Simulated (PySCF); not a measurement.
Run report: C$_{4}$H$_{6}$F$_{8}$O$_{3}$Ru, single-point calculation (part 3 of 3)

C$_{4}$H$_{6}$F$_{8}$O$_{3}$Ru, SMILES [OH2]->[Ru]12(<-[OH2])(<-[OH2])(<-[C](F)(F)=[C]->1(F)F)<-[C](F)(F)=[C]->2(F)F; SCS-MP2/STO-6G, RHF (PySCF 2.14.0). The geometry comes from this level: GFN2-xTB.

Geometry of the input (Å):
```
Ru -0.0079  0.0804  -0.0322
O  0.1989  -1.9518  -0.9985
H  -0.5230  -2.5424  -0.7347
H  1.0250  -2.3850  -0.7353
O  -0.2124  2.1047  0.8439
H  -1.0485  2.5356  0.6162
H  0.5147  2.6968  0.6046
O  -0.0875  1.0663  -2.2199
H  -0.8221  0.6392  -2.6746
H  0.7233  0.7917  -2.6628
C  1.5213  -0.3360  1.1922
F  1.7849  -1.6612  1.3636
F  1.6184  0.3019  2.3689
C  1.9699  0.2867  -0.0214
F  2.7295  -0.4651  -0.8823
F  2.5199  1.5371  0.0573
C  -1.4432  -0.6279  1.1716
F  -1.6784  -0.0224  2.3462
F  -1.4466  -1.9791  1.3413
C  -1.9882  -0.1021  -0.0485
F  -2.7716  1.0177  0.0230
F  -2.5764  -0.9851  -0.9185
```

Output, continued:
```
MO #80  energy= -0.280261495672589 occ= 2
MO #81  energy= -0.278733970539714 occ= 2
MO #82  energy= -0.273167019639874 occ= 2
MO #83  energy= -0.262698409529002 occ= 2
MO #84  energy= -0.223395118366257 occ= 2
MO #85  energy= -0.217554743969873 occ= 2
MO #86  energy= 0.27205209784981   occ= 0
MO #87  energy= 0.321835145110001  occ= 0
MO #88  energy= 0.369649316224889  occ= 0
MO #89  energy= 0.372887727364704  occ= 0
MO #90  energy= 0.472538321672002  occ= 0
MO #91  energy= 0.511053404420263  occ= 0
MO #92  energy= 0.536156658904373  occ= 0
MO #93  energy= 0.538996420773717  occ= 0
MO #94  energy= 0.626698692110725  occ= 0
MO #95  energy= 0.626770257817804  occ= 0
MO #96  energy= 0.634851638989521  occ= 0
MO #97  energy= 0.636723900480846  occ= 0
MO #98  energy= 0.640900690069391  occ= 0
MO #99  energy= 0.644809657630415  occ= 0
MO #100 energy= 0.669559238539347  occ= 0
MO #101 energy= 0.671978539990707  occ= 0
MO #102 energy= 0.712908338588352  occ= 0
MO #103 energy= 0.74669666980822   occ= 0
MO #104 energy= 0.751998639449282  occ= 0
MO #105 energy= 0.809857048354343  occ= 0
MO #106 energy= 0.810787766657441  occ= 0
MO #107 energy= 0.851718893944846  occ= 0
MO #108 energy= 0.855881205627086  occ= 0
 ** Mulliken pop on meta-lowdin orthogonal AOs  **
 ** Mulliken pop  **
pop of  0 Ru 1s           2.00000
pop of  0 Ru 2s           1.99996
pop of  0 Ru 3s           1.99973
pop of  0 Ru 4s           1.99912
pop of  0 Ru 5s           0.52677
pop of  0 Ru 2px          2.00000
pop of  0 Ru 2py          2.00000
pop of  0 Ru 2pz          2.00000
pop of  0 Ru 3px          1.99995
pop of  0 Ru 3py          1.99996
pop of  0 Ru 3pz          1.99997
pop of  0 Ru 4px          1.99943
pop of  0 Ru 4py          1.99917
pop of  0 Ru 4pz          1.99890
pop of  0 Ru 5px          0.06317
pop of  0 Ru 5py          0.08071
pop of  0 Ru 5pz          0.09069
pop of  0 Ru 3dxy         1.99990
pop of  0 Ru 3dyz         1.99991
pop of  0 Ru 3dz^2        1.99987
pop of  0 Ru 3dxz         1.99976
pop of  0 Ru 3dx2-y2      1.99972
pop of  0 Ru 4dxy         1.74249
pop of  0 Ru 4dyz         1.05137
pop of  0 Ru 4dz^2        1.25841
pop of  0 Ru 4dxz         1.22804
pop of  0 Ru 4dx2-y2      0.74855
pop of  1 O 1s            1.99996
pop of  1 O 2s            1.64744
pop of  1 O 2px           1.19111
pop of  1 O 2py           1.56175
pop of  1 O 2pz           1.89201
pop of  2 H 1s            0.78266
pop of  3 H 1s            0.78281
pop of  4 O 1s            1.99996
pop of  4 O 2s            1.64154
pop of  4 O 2px           1.17983
pop of  4 O 2py           1.55120
pop of  4 O 2pz           1.90798
pop of  5 H 1s            0.78513
pop of  6 H 1s            0.78540
pop of  7 O 1s            1.99996
pop of  7 O 2s            1.65618
pop of  7 O 2px           1.17153
pop of  7 O 2py           1.80973
pop of  7 O 2pz           1.64088
pop of  8 H 1s            0.79704
pop of  9 H 1s            0.79706
pop of  10 C 1s           1.99995
pop of  10 C 2s           1.12263
pop of  10 C 2px          1.28991
pop of  10 C 2py          0.78687
pop of  10 C 2pz          0.86490
pop of  11 F 1s           1.99999
pop of  11 F 2s           1.88360
pop of  11 F 2px          1.94334
pop of  11 F 2py          1.37959
pop of  11 F 2pz          1.94363
pop of  12 F 1s           1.99999
pop of  12 F 2s           1.87764
pop of  12 F 2px          1.95817
pop of  12 F 2py          1.82061
pop of  12 F 2pz          1.47155
pop of  13 C 1s           1.99994
pop of  13 C 2s           1.15682
pop of  13 C 2px          1.17628
pop of  13 C 2py          0.79703
pop of  13 C 2pz          1.03322
pop of  14 F 1s           1.99999
pop of  14 F 2s           1.88729
pop of  14 F 2px          1.76580
pop of  14 F 2py          1.77966
pop of  14 F 2pz          1.72457
pop of  15 F 1s           1.99999
pop of  15 F 2s           1.88542
pop of  15 F 2px          1.85442
pop of  15 F 2py          1.44843
pop of  15 F 2pz          1.96508
pop of  16 C 1s           1.99995
pop of  16 C 2s           1.12281
pop of  16 C 2px          1.28722
pop of  16 C 2py          0.79002
pop of  16 C 2pz          0.86464
pop of  17 F 1s           1.99999
pop of  17 F 2s           1.87772
pop of  17 F 2px          1.94378
pop of  17 F 2py          1.83312
pop of  17 F 2pz          1.47364
pop of  18 F 1s           1.99999
pop of  18 F 2s           1.88354
pop of  18 F 2px          1.96608
pop of  18 F 2py          1.35657
pop of  18 F 2pz          1.94389
pop of  19 C 1s           1.99994
pop of  19 C 2s           1.15697
pop of  19 C 2px          1.14293
pop of  19 C 2py          0.83628
pop of  19 C 2pz          1.02729
pop of  20 F 1s           1.99999
pop of  20 F 2s           1.88548
pop of  20 F 2px          1.74984
pop of  20 F 2py          1.55308
pop of  20 F 2pz          1.96523
pop of  21 F 1s           1.99999
pop of  21 F 2s           1.88723
pop of  21 F 2px          1.84080
pop of  21 F 2py          1.71007
pop of  21 F 2pz          1.71898
 ** Mulliken atomic charges  **
charge of    0Ru =      1.21446
charge of    1O =     -0.29227
charge of    2H =      0.21734
charge of    3H =      0.21719
charge of    4O =     -0.28050
charge of    5H =      0.21487
charge of    6H =      0.21460
charge of    7O =     -0.27828
charge of    8H =      0.20296
charge of    9H =      0.20294
charge of   10C =     -0.06425
charge of   11F =     -0.15014
charge of   12F =     -0.12796
charge of   13C =     -0.16329
charge of   14F =     -0.15730
charge of   15F =     -0.15334
charge of   16C =     -0.06464
charge of   17F =     -0.12824
charge of   18F =     -0.15006
charge of   19C =     -0.16342
charge of   20F =     -0.15361
charge of   21F =     -0.15707
Dipole moment(X, Y, Z, Debye): -0.10272,  1.51783, -6.68454
```

Figures and captions count atoms from 1; PySCF's output counts them from 0.

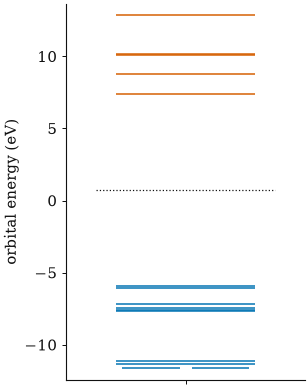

Figure 1. Orbital energies near the frontier (SCF reference); the dotted line parts filled from empty levels, and levels within 0.02 eV of each other stand side by side. Highest filled −5.92 eV, lowest empty 7.40 eV, 13.32 eV apart.

Summary:

| quantity | value |
| --- | --- |
| outcome | converged |
| total energy | −5591.940998 hartree |
| SCF energy | −5591.342877 hartree |
| correlation energy | −0.598121 hartree |
| basis functions | 108 |
| HOMO of the SCF reference | −5.92 eV |
| LUMO of the SCF reference | 7.40 eV |
| wall time | 3.6 s (CPU time 42 s) |
| peak memory | 0.35 GiB |

Notes:

Also noted for this run: no relativistic term for heavy atoms.

Hardware used: 8 threads of Arm Neoverse V1. The host was shared with other jobs.
